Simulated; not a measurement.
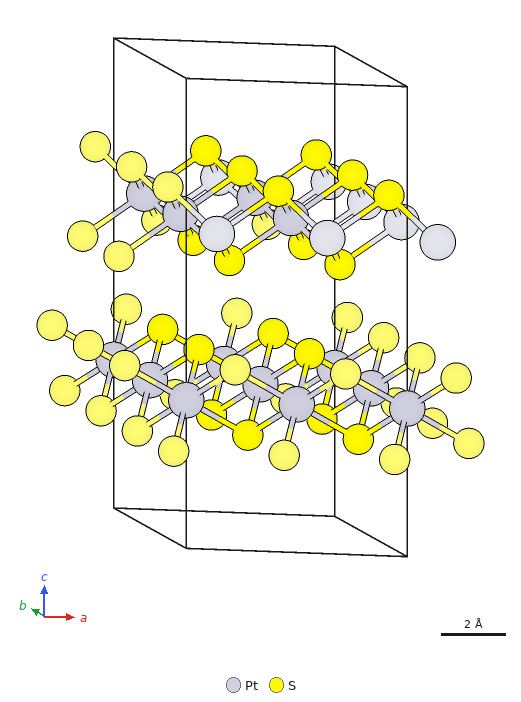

**Figure 1.** The input geometry (ball-and-stick view of the 2 × 2 repeat of the cell, with the vacuum cut short, seen slightly off an axis; neighbours outside the cell are drawn fainter). Near neighbours in the crystal (not all of them lie inside the picture): Pt has 6 S at 2.39 Å; S has 3 Pt at 2.39 Å.

# Geometry relaxation of PtS₂ (part 1 of 2)

The run: geometry relaxation of PtS₂ (slab, 6 atoms in the cell). Method and program: DFT PBE+D3(BJ), scalar-relativistic, plane waves, PAW, no spin polarisation.

The input holds or restrains some coordinates.

The program's output:
```
Engine: dft, aarch64-unknown-linux-gnu
Pseudopotentials: kind: paw
Pseudopotential: Pt, paw, valence charge 18, recommended cutoff 420 eV (normal), Pt.paw
Pseudopotential: S, paw, valence charge 6, recommended cutoff 420 eV (normal), S.paw
Functional definition: PBE
  parameter kappa = 0.804
  parameter beta = 0.06672455060314922
  exchange = pbe_x(kappa = kappa, mu = beta*pi^2/3)
  correlation = pbe_c(beta = beta)
Crystal: 6 atoms, lattice volume = 244.006 Å³
Basis set: ecut = 420 eV, 4713 PW (Γ), exchange–correlation on 48×48×320 points (8 copies of the dense FFT grid, shifted against one another)
Bands: 36, of which v1, the nominal top of the filled ones, is band 30 counted from 1 (29 counted from 0)
Symmetry: 1 space group operations
Space group: P1 (ITA 1), of the structure as read, at distance tolerance 6.2e-5 Å
k-points: 41 of 81 (time reversal used)
Non-local potential: Pt, projectors of the file, l = 0: 3, l = 1: 2, l = 2: 2, l = 3: 1
Non-local potential: S, projectors of the file, l = 0: 2, l = 1: 2, l = 2: 2
PAW form: soft (Blöchl's): semilocal exchange-correlation on the pseudo side does not see the compensation charge
PAW one-centre angular grid: Pt, 590 points (default); XC on 64 Gauss nodes
PAW one-centre angular grid: S, 110 points (default); XC on 64 Gauss nodes
Initial density: superposition of atomic densities (neutral atoms: chi_scale 0, normalization atom), corrected by the library's trained network
Initial wavefunctions: pseudopotential atomic-orbital guess
Functional: x = pbe(κ = 0.804, μ = 0.2195149727645171), c = pbe(β = 0.06672455060314922)
SCF iter   1: F=—  HF=-28658.419043 eV  |F-HF|=—  |Δ(HF+E_count)|=         —  Δρ=1.92e-3  dr2=2.17e-2  ethr=1.77e-3  p=0.001 e·Å  D=6.76e-4 V/Å  ΔV_dip=-0.02 eV  dr2_dipole=2.20e-5  V_vac-E_F(+/−)=5.40/5.42 eV  ⟨swp⟩=9.6  Hψ=7451  notcnv=0
efield: sawtooth ramp at fractional position 0.8594 (placed from the atoms, in the widest stretch of the axis that holds none; the zero of the levels goes with the place), width 0.0400; the density the first Hamiltonian is built on has a dipole p = 0.001 e·Å; the dipole correction subtracts the counter field D = 6.76e-4 V/Å, which shifts the + side's vacuum level by -0.02 eV against the − side's; the planar-averaged density in the ramp window peaks in size at 1.6e-5 e/Å³
preconditioner: auto → Resta (q_TF=auto, 2.159 Å⁻¹)  ε∞=4.5  [insulator: Δε(μ)=1.260 eV  Ē_g=8.474 eV  σ=0.050 eV  W_gap=1.00  n_scr=44 (ndim 8)  ℏωp=15.8 eV  f_vac=0.508  D(μ)=0.00/eV (n_scr^D=0)  ε∞_Penn≈4.5  vacuum switching on, ρ_ref=5.2e-3 e/Å³]
SCF iter   2: F=—  HF=-28658.419715 eV  |F-HF|=—  |Δ(HF+E_count)|=   6.72e-4  Δρ=1.28e-3  dr2=9.81e-3  ethr=3.61e-5  p=0.002 e·Å  D=1.32e-3 V/Å  ΔV_dip=-0.03 eV  dr2_dipole=4.07e-6  V_vac-E_F(+/−)=5.40/5.43 eV  ⟨swp⟩=2.7  Hψ=2888  notcnv=0  defer=57
SCF iter   3: F=—  HF=-28658.419242 eV  |F-HF|=—  |Δ(HF+E_count)|=   4.73e-4  Δρ=7.03e-4  dr2=2.07e-3  ethr=1.63e-5  p=0.002 e·Å  D=1.51e-3 V/Å  ΔV_dip=-0.03 eV  dr2_dipole=2.56e-6  V_vac-E_F(+/−)=5.35/5.38 eV  ⟨swp⟩=2.0  Hψ=1578  notcnv=0  defer=57
SCF iter   4: F=—  HF=-28658.419352 eV  |F-HF|=—  |Δ(HF+E_count)|=   1.11e-4  Δρ=2.68e-4  dr2=3.54e-4  ethr=3.44e-6  p=0.002 e·Å  D=1.80e-3 V/Å  ΔV_dip=-0.04 eV  dr2_dipole=5.94e-7  V_vac-E_F(+/−)=5.32/5.36 eV  ⟨swp⟩=2.3  Hψ=2047  notcnv=0  defer=57
SCF iter   5: F=—  HF=-28658.419374 eV  |F-HF|=—  |Δ(HF+E_count)|=   2.17e-5  Δρ=9.44e-5  dr2=3.47e-5  ethr=5.89e-7  p=0.003 e·Å  D=1.97e-3 V/Å  ΔV_dip=-0.04 eV  dr2_dipole=4.80e-9  V_vac-E_F(+/−)=5.31/5.35 eV  ⟨swp⟩=2.2  Hψ=2069  notcnv=0  defer=57
SCF iter   6: F=—  HF=-28658.419382 eV  |F-HF|=—  |Δ(HF+E_count)|=   7.63e-6  Δρ=3.62e-5  dr2=9.73e-6  ethr=5.78e-8  p=0.003 e·Å  D=1.96e-3 V/Å  ΔV_dip=-0.04 eV  dr2_dipole=1.21e-7  V_vac-E_F(+/−)=5.30/5.35 eV  ⟨swp⟩=2.0  Hψ=2239  notcnv=0  defer=57
SCF iter   7: F=—  HF=-28658.419382 eV  |F-HF|=—  |Δ(HF+E_count)|=   3.00e-7  Δρ=1.42e-5  dr2=1.13e-6  ethr=1.62e-8  p=0.003 e·Å  D=2.01e-3 V/Å  ΔV_dip=-0.05 eV  dr2_dipole=7.58e-8  V_vac-E_F(+/−)=5.30/5.34 eV  ⟨swp⟩=2.1  Hψ=1969  notcnv=0  defer=57
SCF iter   8: F=—  HF=-28658.419382 eV  |F-HF|=—  |Δ(HF+E_count)|=   4.45e-7  Δρ=1.18e-5  dr2=1.81e-6  ethr=3.75e-10  p=0.003 e·Å  D=1.92e-3 V/Å  ΔV_dip=-0.04 eV  dr2_dipole=7.49e-7  V_vac-E_F(+/−)=5.30/5.34 eV  ⟨swp⟩=11.9  Hψ=7235  notcnv=0
iter 9 did not close the SCF: its close was put off until two iterations running show no level that it waits for move by more than its bar (scf_convergence_deferred on its scf_iter line)
SCF iter   9: F=-28658.419382 eV  HF=-28658.419382 eV  |F-HF|=1.55e-8  |Δ(HF+E_count)|=   1.47e-7  Δρ=2.40e-6  dr2=1.69e-8  ethr=3.75e-10  p=0.003 e·Å  D=1.99e-3 V/Å  ΔV_dip=-0.04 eV  dr2_dipole=4.20e-10  V_vac-E_F(+/−)=5.30/5.34 eV  ⟨swp⟩=4.9  Hψ=6095  notcnv=0
SCF iter  10: F=-28658.419382 eV  HF=-28658.419382 eV  |F-HF|=1.01e-9  |Δ(HF+E_count)|=   2.18e-8  Δρ=7.38e-7  dr2=1.47e-9  ethr=2.82e-11  p=0.003 e·Å  D=1.99e-3 V/Å  ΔV_dip=-0.04 eV  dr2_dipole=2.37e-12  V_vac-E_F(+/−)=5.30/5.34 eV  ⟨swp⟩=2.7  Hψ=4623  notcnv=0
SCF 1 converged in 10 iterations: F = -28658.419382 eV  dr2 = 1.47e-9
  greatest PAW one-centre occupation: 1.000 electrons in one spin orbital (limit 2), on the Pt atom at site 0 (counted from 0), in its partial waves of l = 0
relax step   1: F+E_penalty+E_count = -28658.41938233 eV  Δ(F+E_penalty+E_count) = +0.000e0 eV  max|allowed force component| = 7.758e-2 eV/Å  Δτ_max = 0.0000 Å  (10 SCF iters, dr2 threshold 2.25e-7 eV, accepted)
Initial density: handed on by an earlier stage of this run
Initial wavefunctions: those handed on with the density
iter 1 solved again at ethr=3.96e-4 eV; its pass at ethr=3.10e-3 eV (dr2=2.37e-1 eV) is discarded
SCF iter   1: F=—  HF=-28658.438725 eV  |F-HF|=—  |Δ(HF+E_count)|=         —  Δρ=2.02e-2  dr2=2.31e-1  ethr=3.96e-4  p=0.003 e·Å  D=1.99e-3 V/Å  ΔV_dip=-0.04 eV  dr2_dipole=2.98e-4  V_vac-E_F(+/−)=5.25/5.29 eV  ⟨swp⟩=1.9  Hψ=6531  notcnv=0  defer=77
efield: sawtooth ramp at fractional position 0.8594 (handed on by an earlier solve), width 0.0400; the density the first Hamiltonian is built on has a dipole p = 0.003 e·Å; the dipole correction subtracts the counter field D = 1.99e-3 V/Å, which shifts the + side's vacuum level by -0.04 eV against the − side's; the planar-averaged density in the ramp window peaks in size at 3.1e-6 e/Å³
preconditioner: auto → Resta (q_TF=auto, 2.159 Å⁻¹)  ε∞=4.5  [insulator: Δε(μ)=1.144 eV  Ē_g=8.460 eV  σ=0.050 eV  W_gap=1.00  n_scr=44 (ndim 8)  ℏωp=15.8 eV  f_vac=0.516  D(μ)=0.00/eV (n_scr^D=0)  ε∞_Penn≈4.5  vacuum switching on, ρ_ref=5.2e-3 e/Å³]
SCF iter   2: F=—  HF=-28658.428868 eV  |F-HF|=—  |Δ(HF+E_count)|=   9.86e-3  Δρ=1.05e-2  dr2=6.38e-2  ethr=3.85e-4  p=-0.001 e·Å  D=-4.94e-4 V/Å  ΔV_dip=0.01 eV  dr2_dipole=8.09e-4  V_vac-E_F(+/−)=5.33/5.32 eV  ⟨swp⟩=2.0  Hψ=2108  notcnv=0  defer=77
SCF iter   3: F=—  HF=-28658.438209 eV  |F-HF|=—  |Δ(HF+E_count)|=   9.34e-3  Δρ=3.12e-3  dr2=7.37e-2  ethr=1.06e-4  p=0.011 e·Å  D=8.22e-3 V/Å  ΔV_dip=-0.18 eV  dr2_dipole=4.93e-3  V_vac-E_F(+/−)=5.13/5.31 eV  ⟨swp⟩=2.0  Hψ=2313  notcnv=0  defer=80
SCF iter   4: F=—  HF=-28658.431208 eV  |F-HF|=—  |Δ(HF+E_count)|=   7.00e-3  Δρ=7.25e-4  dr2=2.26e-3  ethr=1.06e-4  p=0.003 e·Å  D=2.14e-3 V/Å  ΔV_dip=-0.05 eV  dr2_dipole=1.88e-4  V_vac-E_F(+/−)=5.27/5.32 eV  ⟨swp⟩=2.0  Hψ=1879  notcnv=0  defer=80
SCF iter   5: F=—  HF=-28658.431091 eV  |F-HF|=—  |Δ(HF+E_count)|=   1.17e-4  Δρ=2.96e-4  dr2=2.67e-4  ethr=3.77e-6  p=0.005 e·Å  D=3.39e-3 V/Å  ΔV_dip=-0.08 eV  dr2_dipole=2.39e-5  V_vac-E_F(+/−)=5.25/5.33 eV  ⟨swp⟩=2.0  Hψ=2307  notcnv=0  defer=80
SCF iter   6: F=—  HF=-28658.431182 eV  |F-HF|=—  |Δ(HF+E_count)|=   9.13e-5  Δρ=9.76e-5  dr2=5.48e-5  ethr=4.45e-7  p=0.004 e·Å  D=2.76e-3 V/Å  ΔV_dip=-0.06 eV  dr2_dipole=5.81e-6  V_vac-E_F(+/−)=5.25/5.32 eV  ⟨swp⟩=2.0  Hψ=2104  notcnv=0  defer=81
SCF iter   7: F=—  HF=-28658.431184 eV  |F-HF|=—  |Δ(HF+E_count)|=   1.99e-6  Δρ=4.92e-5  dr2=1.06e-5  ethr=9.14e-8  p=0.004 e·Å  D=3.02e-3 V/Å  ΔV_dip=-0.07 eV  dr2_dipole=3.32e-6  V_vac-E_F(+/−)=5.25/5.32 eV  ⟨swp⟩=2.2  Hψ=1961  notcnv=0  defer=81
SCF iter   8: F=—  HF=-28658.431188 eV  |F-HF|=—  |Δ(HF+E_count)|=   3.22e-6  Δρ=1.71e-5  dr2=1.03e-6  ethr=1.77e-8  p=0.004 e·Å  D=2.88e-3 V/Å  ΔV_dip=-0.06 eV  dr2_dipole=2.04e-7  V_vac-E_F(+/−)=5.25/5.32 eV  ⟨swp⟩=2.2  Hψ=2056  notcnv=0  defer=81
iter 9 did not close the SCF: its close was put off until two iterations running show no level that it waits for move by more than its bar (scf_convergence_deferred on its scf_iter line)
SCF iter   9: F=-28658.431188 eV  HF=-28658.431188 eV  |F-HF|=1.63e-7  |Δ(HF+E_count)|=   8.57e-7  Δρ=8.12e-6  dr2=2.99e-7  ethr=6.27e-10  p=0.004 e·Å  D=2.83e-3 V/Å  ΔV_dip=-0.06 eV  dr2_dipole=1.53e-8  V_vac-E_F(+/−)=5.26/5.32 eV  ⟨swp⟩=11.8  Hψ=7192  notcnv=0
iter 10 did not close the SCF: its close was put off until two iterations running show no level that it waits for move by more than its bar (scf_convergence_deferred on its scf_iter line)
SCF iter  10: F=-28658.431189 eV  HF=-28658.431188 eV  |F-HF|=9.70e-9  |Δ(HF+E_count)|=   3.61e-8  Δρ=2.00e-6  dr2=1.47e-8  ethr=4.98e-10  p=0.004 e·Å  D=2.81e-3 V/Å  ΔV_dip=-0.06 eV  dr2_dipole=8.67e-10  V_vac-E_F(+/−)=5.26/5.32 eV  ⟨swp⟩=3.5  Hψ=5385  notcnv=0
SCF iter  11: F=-28658.431189 eV  HF=-28658.431189 eV  |F-HF|=1.93e-9  |Δ(HF+E_count)|=   1.59e-8  Δρ=5.86e-7  dr2=1.27e-9  ethr=2.45e-11  p=0.004 e·Å  D=2.81e-3 V/Å  ΔV_dip=-0.06 eV  dr2_dipole=2.90e-12  V_vac-E_F(+/−)=5.26/5.32 eV  ⟨swp⟩=2.7  Hψ=4268  notcnv=0
SCF 2 converged in 11 iterations: F = -28658.431189 eV  dr2 = 1.27e-9
  greatest PAW one-centre occupation: 1.000 electrons in one spin orbital (limit 2), on the Pt atom at site 3 (counted from 0), in its partial waves of l = 0
relax step   2: F+E_penalty+E_count = -28658.43118852 eV  Δ(F+E_penalty+E_count) = -1.181e-2 eV  max|allowed force component| = 9.072e-2 eV/Å  Δτ_max = 0.1913 Å  (11 SCF iters, dr2 threshold 3.76e-7 eV, accepted)
SCF iter   1: F=—  HF=-28658.437742 eV  |F-HF|=—  |Δ(HF+E_count)|=         —  Δρ=1.02e-2  dr2=5.60e-2  ethr=8.97e-4  p=0.004 e·Å  D=2.81e-3 V/Å  ΔV_dip=-0.06 eV  dr2_dipole=2.58e-4  V_vac-E_F(+/−)=5.23/5.29 eV  ⟨swp⟩=4.0  Hψ=3753  notcnv=0  defer=82
efield: sawtooth ramp at fractional position 0.8594 (handed on by an earlier solve), width 0.0400; the density the first Hamiltonian is built on has a dipole p = 0.004 e·Å; the dipole correction subtracts the counter field D = 2.81e-3 V/Å, which shifts the + side's vacuum level by -0.06 eV against the − side's; the planar-averaged density in the ramp window peaks in size at 1.7e-6 e/Å³
preconditioner: auto → Resta (q_TF=auto, 2.159 Å⁻¹)  ε∞=4.5  [insulator: Δε(μ)=1.093 eV  Ē_g=8.484 eV  σ=0.050 eV  W_gap=1.00  n_scr=44 (ndim 8)  ℏωp=15.8 eV  f_vac=0.519  D(μ)=0.00/eV (n_scr^D=0)  ε∞_Penn≈4.5  vacuum switching on, ρ_ref=5.2e-3 e/Å³]
SCF iter   2: F=—  HF=-28658.432821 eV  |F-HF|=—  |Δ(HF+E_count)|=   4.92e-3  Δρ=5.39e-3  dr2=1.69e-2  ethr=9.34e-5  p=0.001 e·Å  D=6.22e-4 V/Å  ΔV_dip=-0.01 eV  dr2_dipole=5.75e-4  V_vac-E_F(+/−)=5.27/5.29 eV  ⟨swp⟩=2.0  Hψ=2521  notcnv=0  defer=82
SCF iter   3: F=—  HF=-28658.434971 eV  |F-HF|=—  |Δ(HF+E_count)|=   2.15e-3  Δρ=1.59e-3  dr2=1.97e-2  ethr=2.81e-5  p=0.010 e·Å  D=7.51e-3 V/Å  ΔV_dip=-0.17 eV  dr2_dipole=3.48e-3  V_vac-E_F(+/−)=5.15/5.32 eV  ⟨swp⟩=2.0  Hψ=2324  notcnv=0  defer=82
SCF iter   4: F=—  HF=-28658.433094 eV  |F-HF|=—  |Δ(HF+E_count)|=   1.88e-3  Δρ=3.76e-4  dr2=5.66e-4  ethr=2.81e-5  p=0.004 e·Å  D=2.69e-3 V/Å  ΔV_dip=-0.06 eV  dr2_dipole=8.05e-5  V_vac-E_F(+/−)=5.23/5.29 eV  ⟨swp⟩=2.0  Hψ=1636  notcnv=0  defer=82
SCF iter   5: F=—  HF=-28658.433054 eV  |F-HF|=—  |Δ(HF+E_count)|=   4.04e-5  Δρ=1.63e-4  dr2=8.40e-5  ethr=9.44e-7  p=0.005 e·Å  D=3.49e-3 V/Å  ΔV_dip=-0.08 eV  dr2_dipole=1.13e-5  V_vac-E_F(+/−)=5.23/5.30 eV  ⟨swp⟩=2.0  Hψ=2158  notcnv=0  defer=82
SCF iter   6: F=—  HF=-28658.433055 eV  |F-HF|=—  |Δ(HF+E_count)|=   1.24e-6  Δρ=7.34e-5  dr2=4.42e-5  ethr=1.40e-7  p=0.004 e·Å  D=3.02e-3 V/Å  ΔV_dip=-0.07 eV  dr2_dipole=2.03e-6  V_vac-E_F(+/−)=5.23/5.30 eV  ⟨swp⟩=2.0  Hψ=2179  notcnv=0  defer=82
SCF iter   7: F=—  HF=-28658.433052 eV  |F-HF|=—  |Δ(HF+E_count)|=   3.35e-6  Δρ=2.86e-5  dr2=2.37e-6  ethr=7.36e-8  p=0.004 e·Å  D=3.15e-3 V/Å  ΔV_dip=-0.07 eV  dr2_dipole=3.04e-7  V_vac-E_F(+/−)=5.23/5.30 eV  ⟨swp⟩=2.0  Hψ=1609  notcnv=0  defer=82
SCF iter   8: F=-28658.433052 eV  HF=-28658.433052 eV  |F-HF|=1.50e-7  |Δ(HF+E_count)|=   6.74e-7  Δρ=1.07e-5  dr2=4.03e-7  ethr=8.57e-10  p=0.004 e·Å  D=3.10e-3 V/Å  ΔV_dip=-0.07 eV  dr2_dipole=3.99e-9  V_vac-E_F(+/−)=5.23/5.30 eV  ⟨swp⟩=13.5  Hψ=7771  notcnv=0
SCF 3 converged in 8 iterations: F = -28658.433052 eV  dr2 = 4.03e-7
relax step   3: F+E_penalty+E_count = -28658.43305249 eV  Δ(F+E_penalty+E_count) = -1.864e-3 eV  max|allowed force component| = 4.870e-2 eV/Å  Δτ_max = 0.0926 Å  (8 SCF iters, dr2 threshold 5.14e-7 eV, accepted)
SCF iter   1: F=—  HF=-28658.433306 eV  |F-HF|=—  |Δ(HF+E_count)|=         —  Δρ=1.06e-3  dr2=6.51e-4  ethr=1.18e-5  p=0.004 e·Å  D=3.10e-3 V/Å  ΔV_dip=-0.07 eV  dr2_dipole=5.77e-8  V_vac-E_F(+/−)=5.23/5.30 eV  ⟨swp⟩=2.0  Hψ=3197  notcnv=0  defer=82
efield: sawtooth ramp at fractional position 0.8594 (handed on by an earlier solve), width 0.0400; the density the first Hamiltonian is built on has a dipole p = 0.004 e·Å; the dipole correction subtracts the counter field D = 3.10e-3 V/Å, which shifts the + side's vacuum level by -0.07 eV against the − side's; the planar-averaged density in the ramp window peaks in size at 2.0e-6 e/Å³
preconditioner: auto → Resta (q_TF=auto, 2.159 Å⁻¹)  ε∞=4.5  [insulator: Δε(μ)=1.105 eV  Ē_g=8.485 eV  σ=0.050 eV  W_gap=1.00  n_scr=44 (ndim 8)  ℏωp=15.8 eV  f_vac=0.518  D(μ)=0.00/eV (n_scr^D=0)  ε∞_Penn≈4.5  vacuum switching on, ρ_ref=5.2e-3 e/Å³]
SCF iter   2: F=—  HF=-28658.433249 eV  |F-HF|=—  |Δ(HF+E_count)|=   5.64e-5  Δρ=5.68e-4  dr2=1.91e-4  ethr=1.09e-6  p=0.004 e·Å  D=3.06e-3 V/Å  ΔV_dip=-0.07 eV  dr2_dipole=7.02e-7  V_vac-E_F(+/−)=5.23/5.30 eV  ⟨swp⟩=2.0  Hψ=2444  notcnv=0  defer=82
SCF iter   3: F=—  HF=-28658.433272 eV  |F-HF|=—  |Δ(HF+E_count)|=   2.32e-5  Δρ=1.63e-4  dr2=2.71e-4  ethr=3.19e-7  p=0.004 e·Å  D=2.82e-3 V/Å  ΔV_dip=-0.06 eV  dr2_dipole=2.81e-6  V_vac-E_F(+/−)=5.24/5.30 eV  ⟨swp⟩=2.1  Hψ=2103  notcnv=0  defer=82
SCF iter   4: F=—  HF=-28658.433248 eV  |F-HF|=—  |Δ(HF+E_count)|=   2.44e-5  Δρ=3.34e-5  dr2=4.45e-6  ethr=3.19e-7  p=0.004 e·Å  D=2.96e-3 V/Å  ΔV_dip=-0.07 eV  dr2_dipole=1.18e-7  V_vac-E_F(+/−)=5.23/5.30 eV  ⟨swp⟩=2.0  Hψ=1668  notcnv=0  defer=82
SCF iter   5: F=—  HF=-28658.433248 eV  |F-HF|=—  |Δ(HF+E_count)|=   2.21e-8  Δρ=1.64e-5  dr2=7.07e-7  ethr=7.42e-9  p=0.004 e·Å  D=2.92e-3 V/Å  ΔV_dip=-0.07 eV  dr2_dipole=3.20e-8  V_vac-E_F(+/−)=5.23/5.30 eV  ⟨swp⟩=2.0  Hψ=2242  notcnv=0  defer=82
SCF iter   6: F=-28658.433248 eV  HF=-28658.433248 eV  |F-HF|=1.41e-7  |Δ(HF+E_count)|=   2.98e-8  Δρ=4.43e-6  dr2=1.49e-7  ethr=1.14e-9  p=0.004 e·Å  D=2.96e-3 V/Å  ΔV_dip=-0.07 eV  dr2_dipole=3.24e-8  V_vac-E_F(+/−)=5.23/5.30 eV  ⟨swp⟩=11.2  Hψ=6755  notcnv=0
SCF 4 converged in 6 iterations: F = -28658.433248 eV  dr2 = 1.49e-7
relax step   4: F+E_penalty+E_count = -28658.43324771 eV  Δ(F+E_penalty+E_count) = -1.952e-4 eV  max|allowed force component| = 3.988e-3 eV/Å  Δτ_max = 0.0109 Å  (6 SCF iters, dr2 threshold 6.83e-7 eV, accepted)
iter 1 solved again at ethr=2.25e-10 eV; its pass at ethr=3.10e-3 eV (dr2=1.35e-7 eV) is discarded
```

Cost: the PBE+D3(BJ) relaxation behind this (6 atoms in its input) took 91 s on 4 threads of Arm Neoverse N1, with a peak memory of 0.69 GiB. Command: `dft run input.yaml --threads 4 --pin off --max-ram 12288MiB --backend cpu --events-out ev --progress --plain --runs-dir out`. The host was shared with other jobs. The program was a development build.
